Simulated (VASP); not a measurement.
# The band structure of 1T-PtSe₂ bilayer

1T-PtSe₂ bilayer, a = 3.686 Å in the plane. The bands below were taken from an r²SCAN calculation by VASP (a plane-wave cutoff of 350 eV and 9 × 9 × 1 k-points). Dots are the computed points. Zero is the top of the valence band.

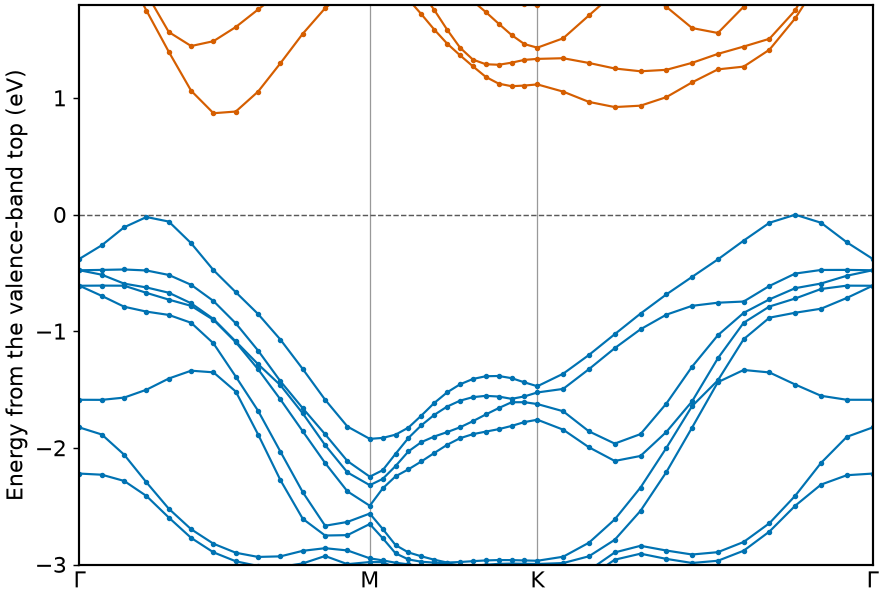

**Where on the path does the valence band peak?** Between Γ and K (about 23 % of the way from Γ).

**Where is the bottom of the conduction band?** Between Γ and M (about 46 % of the way from Γ).

**Is the gap on this path direct, and how large is it?** Indirect, 0.87 eV; the smallest vertical gap is 1.31 eV.

Spin–orbit coupling is left out.

Cost of the run (VASP, SCF and bands, r2SCAN+rVV10, PtSe2, 6 atoms, k-mesh 9×9×1, cutoff 350 eV): 2 min of wall time on 4 MPI ranks of AMD EPYC 9R45 (Zen 5), shared host.
